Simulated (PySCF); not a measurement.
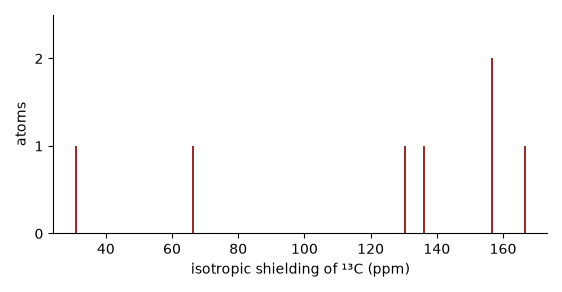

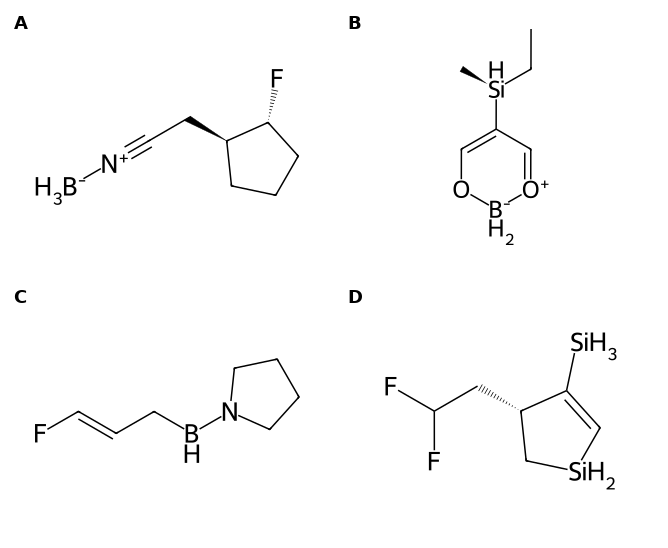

The sticks are computed shieldings of one of the molecules, for one fixed geometry (GFN2-xTB) with near-equal lines merged to their mean. Low shielding means a high chemical shift. Method: GIAO PBE0/pcSseg-1 NMR shielding, non-relativistic, gas phase (PySCF 2.14.0).

> Match the spectrum to a structure.

C, `F/C=C/CBN1CCCC1`. Its 7 C atoms give lines at 30.9, 66.3, 130.3, 136.2, 156.6 (2 atoms), 166.6 ppm.

The geometry is semi-empirical. Around B, Si such bond lengths and angles can be off by a tenth of an ångström or more and by several degrees, and values that hang on the shape move with them.

Cost: 4 timed runs behind this (PBE0/pcSseg-1 NMR shielding; inputs of 22 to 23 atoms) took 2.6 to 3.3 min of wall time each, on one thread of Intel Xeon at 2.5 GHz. The hosts were shared, so the times are rough.
